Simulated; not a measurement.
# Molecular dynamics, with input and output: CH₅AlN₂O (part 1 of 3)

System: CH₅AlN₂O.
Method: RKS B3LYP-D4/def2-SVP.

It belongs to a series of runs on one base structure; here: dynamics from the highest image of the converged band. Figures and captions count atoms from 1; the log counts them from 0 in places.

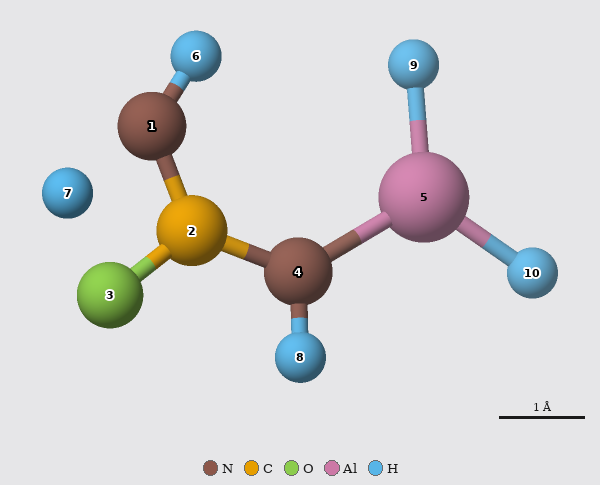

Figure 1. The starting structure (ball-and-stick view, seen at a tilt; atoms are numbered from 1 in the order of the input). Sticks mark near contacts. Bond lengths as drawn: Al–H 1.58 Å, Al–N 1.81 Å, C–N 1.32 to 1.37 Å, C–O 1.29 Å and H–N 1.02 Å.

## Input
```yaml
crystal:
  periodic: [false, false, false]
  atoms:
    - { symbol: "N", position_ang: [0.317117, -0.848646, 1.426099] }
    - { symbol: C, position_ang: [0.260053, -0.960325, 0.114753] }
    - { symbol: O, position_ang: [0.555677, -2.182645, -0.178262] }
    - { symbol: "N", position_ang: [-0.042385, -0.024629, -0.841072] }
    - { symbol: Al, position_ang: [-0.474534, 1.723242, -0.653267] }
    - { symbol: H, position_ang: [0.130036, -0.005746, 1.960627] }
    - { symbol: H, position_ang: [0.619892, -2.110962, 1.119154] }
    - { symbol: H, position_ang: [0.003835, -0.446299, -1.767027] }
    - { symbol: H, position_ang: [-0.521025, 2.301417, 0.812252] }
    - { symbol: H, position_ang: [-0.765667, 2.503495, -1.990455] }
basis:
  gaussian: { orbitals: def2-SVP }
hamiltonian:
  xc: b3lyp
  dispersion: d4
md:
  timestep: 0.5
  n_steps: 200
  ensemble: nve
  temperature: 300.0
  initial_velocities: maxwell_boltzmann
  seed: 10534
```

Hardware: 2 threads of Intel Xeon (Granite Rapids), 16 GiB of memory available, shared host.

Run as:
```bash
dft run input.yaml --threads 2 --pin off --max-ram 3072MiB --backend cpu --events-out ev --progress --plain --runs-dir out
```

## Output
```
Engine: dft, x86_64-unknown-linux-gnu
Functional definition: B3LYP
  parameter a0 = 0.2
  parameter ax = 0.72
  parameter ac = 0.81
  exchange = (1 - a0 - ax)*slater_x + ax*b88_x + a0*exact_x
  correlation = (1 - ac)*vwn_rpa_c + ac*lyp_c
1078 factors; integrals over basis functions are off by at most 4.5e-4 eV
mean field evaluation 1: about -12726.3864 eV, gradient 6.9e1 eV
mean field evaluation 2: about -12712.2031 eV, gradient 1.0e2 eV
mean field evaluation 4: about -12735.5384 eV, gradient 8.3e0 eV
mean field evaluation 8: about -12735.7007 eV, gradient 1.6e-1 eV
mean field evaluation 16: about -12735.7007 eV, gradient 7.1e-5 eV
mean field -12735.70071304 eV, -468.0283686361 hartree, gradient 7.1e-5 eV, S^2 0.000000; 0 other end points of the search recorded, 0 dependent functions left out
the calculation of the forces begins
reference -12735.70096680 eV, -468.0283779619 hartree; 23, 23 occupied and 76, 76 virtual orbitals, 1078 factors
md step     0: t =     0.00 fs  T =   300.0 K  F+E_penalty+E_count = -12736.01088192 eV  E_kin = 0.310224 eV  conserved = -12735.70065792 eV  (25 SCF iters)
these checks for a lower state are left out or cut short: starts, cluster_reference, orbital_swaps, neighbouring_geometries, increment
1078 factors; integrals over basis functions are off by at most 4.5e-4 eV
mean field -12735.69097371 eV, -468.0280107225 hartree, gradient 1.8e-5 eV, S^2 0.000000; 0 other end points of the search recorded, 0 dependent functions left out
the calculation of the forces begins
reference -12735.69122774 eV, -468.0280200580 hartree; 23, 23 occupied and 76, 76 virtual orbitals, 1078 factors
md step     1: t =     0.50 fs  T =   290.5 K  F+E_penalty+E_count = -12736.00067549 eV  E_kin = 0.300398 eV  conserved = -12735.70027797 eV  (31 SCF iters, 3 dispersion substeps)
[... from here on the SCF iterations and repeated set-up lines of each step are left out, up to the last step ...]
md step     2: t =     1.00 fs  T =   266.0 K  F+E_penalty+E_count = -12735.97473123 eV  E_kin = 0.275075 eV  conserved = -12735.69965611 eV  (32 SCF iters, 3 dispersion substeps)
md step     3: t =     1.50 fs  T =   235.3 K  F+E_penalty+E_count = -12735.94238078 eV  E_kin = 0.243350 eV  conserved = -12735.69903127 eV  (32 SCF iters, 3 dispersion substeps)
md step     4: t =     2.00 fs  T =   207.7 K  F+E_penalty+E_count = -12735.91331388 eV  E_kin = 0.214759 eV  conserved = -12735.69855538 eV  (32 SCF iters, 3 dispersion substeps)
md step     5: t =     2.50 fs  T =   190.3 K  F+E_penalty+E_count = -12735.89504039 eV  E_kin = 0.196737 eV  conserved = -12735.69830347 eV  (32 SCF iters, 3 dispersion substeps)
md step     6: t =     3.00 fs  T =   186.9 K  F+E_penalty+E_count = -12735.89157335 eV  E_kin = 0.193276 eV  conserved = -12735.69829779 eV  (32 SCF iters, 3 dispersion substeps)
md step     7: t =     3.50 fs  T =   197.8 K  F+E_penalty+E_count = -12735.90301380 eV  E_kin = 0.204492 eV  conserved = -12735.69852171 eV  (32 SCF iters, 3 dispersion substeps)
md step     8: t =     4.00 fs  T =   219.5 K  F+E_penalty+E_count = -12735.92585550 eV  E_kin = 0.226944 eV  conserved = -12735.69891182 eV  (32 SCF iters, 3 dispersion substeps)
md step     9: t =     4.50 fs  T =   246.4 K  F+E_penalty+E_count = -12735.95411690 eV  E_kin = 0.254782 eV  conserved = -12735.69933485 eV  (32 SCF iters, 3 dispersion substeps)
md step    10: t =     5.00 fs  T =   272.7 K  F+E_penalty+E_count = -12735.98158956 eV  E_kin = 0.282015 eV  conserved = -12735.69957496 eV  (32 SCF iters, 3 dispersion substeps)
md step    11: t =     5.50 fs  T =   295.8 K  F+E_penalty+E_count = -12736.00527780 eV  E_kin = 0.305896 eV  conserved = -12735.69938136 eV  (32 SCF iters, 3 dispersion substeps)
md step    12: t =     6.00 fs  T =   319.6 K  F+E_penalty+E_count = -12736.02914357 eV  E_kin = 0.330514 eV  conserved = -12735.69862928 eV  (32 SCF iters, 3 dispersion substeps)
md step    13: t =     6.50 fs  T =   356.0 K  F+E_penalty+E_count = -12736.06567628 eV  E_kin = 0.368130 eV  conserved = -12735.69754622 eV  (32 SCF iters, 3 dispersion substeps)
md step    14: t =     7.00 fs  T =   421.0 K  F+E_penalty+E_count = -12736.13215615 eV  E_kin = 0.435395 eV  conserved = -12735.69676082 eV  (32 SCF iters, 3 dispersion substeps)
md step    15: t =     7.50 fs  T =   526.4 K  F+E_penalty+E_count = -12736.24129670 eV  E_kin = 0.544334 eV  conserved = -12735.69696316 eV  (27 SCF iters, 3 dispersion substeps)
md step    16: t =     8.00 fs  T =   670.2 K  F+E_penalty+E_count = -12736.39142209 eV  E_kin = 0.693016 eV  conserved = -12735.69840606 eV  (31 SCF iters, 3 dispersion substeps)
md step    17: t =     8.50 fs  T =   834.1 K  F+E_penalty+E_count = -12736.56327516 eV  E_kin = 0.862547 eV  conserved = -12735.70072820 eV  (31 SCF iters, 3 dispersion substeps)
md step    18: t =     9.00 fs  T =   989.4 K  F+E_penalty+E_count = -12736.72608721 eV  E_kin = 1.023077 eV  conserved = -12735.70301049 eV  (31 SCF iters, 3 dispersion substeps)
md step    19: t =     9.50 fs  T =  1110.3 K  F+E_penalty+E_count = -12736.85189879 eV  E_kin = 1.148141 eV  conserved = -12735.70375754 eV  (31 SCF iters, 3 dispersion substeps)
md step    20: t =    10.00 fs  T =  1194.1 K  F+E_penalty+E_count = -12736.93649595 eV  E_kin = 1.234802 eV  conserved = -12735.70169347 eV  (31 SCF iters, 3 dispersion substeps)
md step    21: t =    10.50 fs  T =  1271.9 K  F+E_penalty+E_count = -12737.01354136 eV  E_kin = 1.315290 eV  conserved = -12735.69825093 eV  (30 SCF iters, 3 dispersion substeps)
md step    22: t =    11.00 fs  T =  1385.5 K  F+E_penalty+E_count = -12737.13071865 eV  E_kin = 1.432758 eV  conserved = -12735.69796025 eV  (30 SCF iters, 3 dispersion substeps)
md step    23: t =    11.50 fs  T =  1535.7 K  F+E_penalty+E_count = -12737.29045310 eV  E_kin = 1.588028 eV  conserved = -12735.70242508 eV  (29 SCF iters, 3 dispersion substeps)
md step    24: t =    12.00 fs  T =  1667.5 K  F+E_penalty+E_count = -12737.43162996 eV  E_kin = 1.724315 eV  conserved = -12735.70731453 eV  (30 SCF iters, 3 dispersion substeps)
md step    25: t =    12.50 fs  T =  1718.7 K  F+E_penalty+E_count = -12737.48595279 eV  E_kin = 1.777228 eV  conserved = -12735.70872484 eV  (30 SCF iters, 3 dispersion substeps)
md step    26: t =    13.00 fs  T =  1667.5 K  F+E_penalty+E_count = -12737.43129307 eV  E_kin = 1.724282 eV  conserved = -12735.70701126 eV  (29 SCF iters, 3 dispersion substeps)
md step    27: t =    13.50 fs  T =  1533.8 K  F+E_penalty+E_count = -12737.29033209 eV  E_kin = 1.586110 eV  conserved = -12735.70422235 eV  (29 SCF iters, 3 dispersion substeps)
md step    28: t =    14.00 fs  T =  1355.5 K  F+E_penalty+E_count = -12737.10336962 eV  E_kin = 1.401716 eV  conserved = -12735.70165349 eV  (29 SCF iters, 3 dispersion substeps)
md step    29: t =    14.50 fs  T =  1169.8 K  F+E_penalty+E_count = -12736.90927897 eV  E_kin = 1.209679 eV  conserved = -12735.69960020 eV  (29 SCF iters, 3 dispersion substeps)
md step    30: t =    15.00 fs  T =  1007.9 K  F+E_penalty+E_count = -12736.74016014 eV  E_kin = 1.042206 eV  conserved = -12735.69795450 eV  (31 SCF iters, 3 dispersion substeps)
md step    31: t =    15.50 fs  T =   894.8 K  F+E_penalty+E_count = -12736.62200232 eV  E_kin = 0.925292 eV  conserved = -12735.69670995 eV  (31 SCF iters, 3 dispersion substeps)
md step    32: t =    16.00 fs  T =   849.2 K  F+E_penalty+E_count = -12736.57419357 eV  E_kin = 0.878090 eV  conserved = -12735.69610316 eV  (31 SCF iters, 3 dispersion substeps)
md step    33: t =    16.50 fs  T =   879.4 K  F+E_penalty+E_count = -12736.60583838 eV  E_kin = 0.909408 eV  conserved = -12735.69643058 eV  (27 SCF iters, 3 dispersion substeps)
md step    34: t =    17.00 fs  T =   980.3 K  F+E_penalty+E_count = -12736.71147914 eV  E_kin = 1.013673 eV  conserved = -12735.69780655 eV  (29 SCF iters, 3 dispersion substeps)
md step    35: t =    17.50 fs  T =  1130.9 K  F+E_penalty+E_count = -12736.86957859 eV  E_kin = 1.169402 eV  conserved = -12735.70017660 eV  (30 SCF iters, 3 dispersion substeps)
md step    36: t =    18.00 fs  T =  1296.1 K  F+E_penalty+E_count = -12737.04372767 eV  E_kin = 1.340226 eV  conserved = -12735.70350192 eV  (29 SCF iters, 3 dispersion substeps)
md step    37: t =    18.50 fs  T =  1428.2 K  F+E_penalty+E_count = -12737.18448417 eV  E_kin = 1.476871 eV  conserved = -12735.70761301 eV  (30 SCF iters, 3 dispersion substeps)
md step    38: t =    19.00 fs  T =  1473.2 K  F+E_penalty+E_count = -12737.23472284 eV  E_kin = 1.523433 eV  conserved = -12735.71128972 eV  (30 SCF iters, 3 dispersion substeps)
md step    39: t =    19.50 fs  T =  1393.2 K  F+E_penalty+E_count = -12737.15175331 eV  E_kin = 1.440648 eV  conserved = -12735.71110528 eV  (30 SCF iters, 3 dispersion substeps)
md step    40: t =    20.00 fs  T =  1213.5 K  F+E_penalty+E_count = -12736.95827642 eV  E_kin = 1.254850 eV  conserved = -12735.70342674 eV  (30 SCF iters, 3 dispersion substeps)
md step    41: t =    20.50 fs  T =  1055.5 K  F+E_penalty+E_count = -12736.78405196 eV  E_kin = 1.091431 eV  conserved = -12735.69262144 eV  (31 SCF iters, 3 dispersion substeps)
md step    42: t =    21.00 fs  T =  1061.6 K  F+E_penalty+E_count = -12736.78942179 eV  E_kin = 1.097778 eV  conserved = -12735.69164353 eV  (31 SCF iters, 3 dispersion substeps)
md step    43: t =    21.50 fs  T =  1244.0 K  F+E_penalty+E_count = -12736.98837199 eV  E_kin = 1.286439 eV  conserved = -12735.70193310 eV  (30 SCF iters, 3 dispersion substeps)
md step    44: t =    22.00 fs  T =  1469.1 K  F+E_penalty+E_count = -12737.22989707 eV  E_kin = 1.519121 eV  conserved = -12735.71077631 eV  (31 SCF iters, 3 dispersion substeps)
md step    45: t =    22.50 fs  T =  1602.5 K  F+E_penalty+E_count = -12737.36919953 eV  E_kin = 1.657076 eV  conserved = -12735.71212389 eV  (31 SCF iters, 3 dispersion substeps)
md step    46: t =    23.00 fs  T =  1602.1 K  F+E_penalty+E_count = -12737.36580898 eV  E_kin = 1.656668 eV  conserved = -12735.70914117 eV  (31 SCF iters, 3 dispersion substeps)
md step    47: t =    23.50 fs  T =  1494.1 K  F+E_penalty+E_count = -12737.25060713 eV  E_kin = 1.545055 eV  conserved = -12735.70555207 eV  (30 SCF iters, 3 dispersion substeps)
md step    48: t =    24.00 fs  T =  1324.2 K  F+E_penalty+E_count = -12737.07202088 eV  E_kin = 1.369367 eV  conserved = -12735.70265358 eV  (31 SCF iters, 3 dispersion substeps)
md step    49: t =    24.50 fs  T =  1134.1 K  F+E_penalty+E_count = -12736.87307012 eV  E_kin = 1.172772 eV  conserved = -12735.70029787 eV  (31 SCF iters, 3 dispersion substeps)
md step    50: t =    25.00 fs  T =   959.7 K  F+E_penalty+E_count = -12736.69050492 eV  E_kin = 0.992359 eV  conserved = -12735.69814613 eV  (31 SCF iters, 3 dispersion substeps)
md step    51: t =    25.50 fs  T =   833.3 K  F+E_penalty+E_count = -12736.55807256 eV  E_kin = 0.861729 eV  conserved = -12735.69634368 eV  (29 SCF iters, 3 dispersion substeps)
md step    52: t =    26.00 fs  T =   781.4 K  F+E_penalty+E_count = -12736.50352440 eV  E_kin = 0.807987 eV  conserved = -12735.69553759 eV  (32 SCF iters, 3 dispersion substeps)
md step    53: t =    26.50 fs  T =   814.8 K  F+E_penalty+E_count = -12736.53887326 eV  E_kin = 0.842533 eV  conserved = -12735.69634024 eV  (32 SCF iters, 3 dispersion substeps)
md step    54: t =    27.00 fs  T =   921.2 K  F+E_penalty+E_count = -12736.65140082 eV  E_kin = 0.952546 eV  conserved = -12735.69885472 eV  (32 SCF iters, 3 dispersion substeps)
md step    55: t =    27.50 fs  T =  1063.2 K  F+E_penalty+E_count = -12736.80226568 eV  E_kin = 1.099472 eV  conserved = -12735.70279362 eV  (31 SCF iters, 3 dispersion substeps)
md step    56: t =    28.00 fs  T =  1183.9 K  F+E_penalty+E_count = -12736.93190435 eV  E_kin = 1.224241 eV  conserved = -12735.70766382 eV  (32 SCF iters, 3 dispersion substeps)
md step    57: t =    28.50 fs  T =  1217.3 K  F+E_penalty+E_count = -12736.97078396 eV  E_kin = 1.258802 eV  conserved = -12735.71198239 eV  (32 SCF iters, 3 dispersion substeps)
md step    58: t =    29.00 fs  T =  1116.8 K  F+E_penalty+E_count = -12736.86669286 eV  E_kin = 1.154863 eV  conserved = -12735.71182945 eV  (32 SCF iters, 3 dispersion substeps)
md step    59: t =    29.50 fs  T =   909.7 K  F+E_penalty+E_count = -12736.64362537 eV  E_kin = 0.940680 eV  conserved = -12735.70294574 eV  (32 SCF iters, 3 dispersion substeps)
md step    60: t =    30.00 fs  T =   734.5 K  F+E_penalty+E_count = -12736.45020791 eV  E_kin = 0.759554 eV  conserved = -12735.69065372 eV  (32 SCF iters, 3 dispersion substeps)
md step    61: t =    30.50 fs  T =   751.0 K  F+E_penalty+E_count = -12736.46695789 eV  E_kin = 0.776598 eV  conserved = -12735.69035974 eV  (32 SCF iters, 3 dispersion substeps)
md step    62: t =    31.00 fs  T =   962.4 K  F+E_penalty+E_count = -12736.69787808 eV  E_kin = 0.995218 eV  conserved = -12735.70266017 eV  (32 SCF iters, 3 dispersion substeps)
md step    63: t =    31.50 fs  T =  1209.4 K  F+E_penalty+E_count = -12736.96278432 eV  E_kin = 1.250611 eV  conserved = -12735.71217304 eV  (32 SCF iters, 3 dispersion substeps)
md step    64: t =    32.00 fs  T =  1345.4 K  F+E_penalty+E_count = -12737.10409427 eV  E_kin = 1.391240 eV  conserved = -12735.71285388 eV  (30 SCF iters, 3 dispersion substeps)
md step    65: t =    32.50 fs  T =  1334.3 K  F+E_penalty+E_count = -12737.08864916 eV  E_kin = 1.379781 eV  conserved = -12735.70886785 eV  (31 SCF iters, 3 dispersion substeps)
md step    66: t =    33.00 fs  T =  1215.7 K  F+E_penalty+E_count = -12736.96145970 eV  E_kin = 1.257086 eV  conserved = -12735.70437335 eV  (31 SCF iters, 3 dispersion substeps)
md step    67: t =    33.50 fs  T =  1047.6 K  F+E_penalty+E_count = -12736.78421325 eV  E_kin = 1.083312 eV  conserved = -12735.70090165 eV  (32 SCF iters, 3 dispersion substeps)
md step    68: t =    34.00 fs  T =   879.3 K  F+E_penalty+E_count = -12736.60790629 eV  E_kin = 0.909250 eV  conserved = -12735.69865636 eV  (32 SCF iters, 3 dispersion substeps)
md step    69: t =    34.50 fs  T =   743.9 K  F+E_penalty+E_count = -12736.46676618 eV  E_kin = 0.769261 eV  conserved = -12735.69750520 eV  (32 SCF iters, 3 dispersion substeps)
md step    70: t =    35.00 fs  T =   659.3 K  F+E_penalty+E_count = -12736.37896827 eV  E_kin = 0.681743 eV  conserved = -12735.69722506 eV  (28 SCF iters, 3 dispersion substeps)
md step    71: t =    35.50 fs  T =   630.5 K  F+E_penalty+E_count = -12736.34948462 eV  E_kin = 0.651936 eV  conserved = -12735.69754865 eV  (32 SCF iters, 3 dispersion substeps)
md step    72: t =    36.00 fs  T =   653.2 K  F+E_penalty+E_count = -12736.37377308 eV  E_kin = 0.675467 eV  conserved = -12735.69830592 eV  (32 SCF iters, 3 dispersion substeps)
md step    73: t =    36.50 fs  T =   716.2 K  F+E_penalty+E_count = -12736.44019680 eV  E_kin = 0.740620 eV  conserved = -12735.69957648 eV  (30 SCF iters, 3 dispersion substeps)
md step    74: t =    37.00 fs  T =   800.2 K  F+E_penalty+E_count = -12736.52911740 eV  E_kin = 0.827429 eV  conserved = -12735.70168879 eV  (29 SCF iters, 3 dispersion substeps)
md step    75: t =    37.50 fs  T =   874.3 K  F+E_penalty+E_count = -12736.60899745 eV  E_kin = 0.904075 eV  conserved = -12735.70492264 eV  (30 SCF iters, 3 dispersion substeps)
md step    76: t =    38.00 fs  T =   895.3 K  F+E_penalty+E_count = -12736.63450468 eV  E_kin = 0.925812 eV  conserved = -12735.70869267 eV  (30 SCF iters, 3 dispersion substeps)
md step    77: t =    38.50 fs  T =   820.9 K  F+E_penalty+E_count = -12736.55907607 eV  E_kin = 0.848826 eV  conserved = -12735.71024999 eV  (30 SCF iters, 3 dispersion substeps)
md step    78: t =    39.00 fs  T =   650.8 K  F+E_penalty+E_count = -12736.37814201 eV  E_kin = 0.673013 eV  conserved = -12735.70512945 eV  (30 SCF iters, 3 dispersion substeps)
md step    79: t =    39.50 fs  T =   477.0 K  F+E_penalty+E_count = -12736.18721683 eV  E_kin = 0.493220 eV  conserved = -12735.69399725 eV  (29 SCF iters, 3 dispersion substeps)
md step    80: t =    40.00 fs  T =   451.4 K  F+E_penalty+E_count = -12736.15565440 eV  E_kin = 0.466736 eV  conserved = -12735.68891806 eV  (30 SCF iters, 3 dispersion substeps)
md step    81: t =    40.50 fs  T =   636.5 K  F+E_penalty+E_count = -12736.35555581 eV  E_kin = 0.658171 eV  conserved = -12735.69738527 eV  (31 SCF iters, 3 dispersion substeps)
md step    82: t =    41.00 fs  T =   924.6 K  F+E_penalty+E_count = -12736.66454827 eV  E_kin = 0.956067 eV  conserved = -12735.70848155 eV  (31 SCF iters, 3 dispersion substeps)
md step    83: t =    41.50 fs  T =  1158.2 K  F+E_penalty+E_count = -12736.90970312 eV  E_kin = 1.197623 eV  conserved = -12735.71207986 eV  (30 SCF iters, 3 dispersion substeps)
md step    84: t =    42.00 fs  T =  1264.7 K  F+E_penalty+E_count = -12737.01728172 eV  E_kin = 1.307811 eV  conserved = -12735.70947034 eV  (30 SCF iters, 3 dispersion substeps)
md step    85: t =    42.50 fs  T =  1261.8 K  F+E_penalty+E_count = -12737.00999894 eV  E_kin = 1.304843 eV  conserved = -12735.70515589 eV  (30 SCF iters, 3 dispersion substeps)
```

Timing: the B3LYP-D4/def2-SVP dynamics run behind this (10 atoms in its input) needed 4 min (wall time) on 2 threads of Intel Xeon 6975P-C (Granite Rapids). The machine was shared, and the program was a development build.
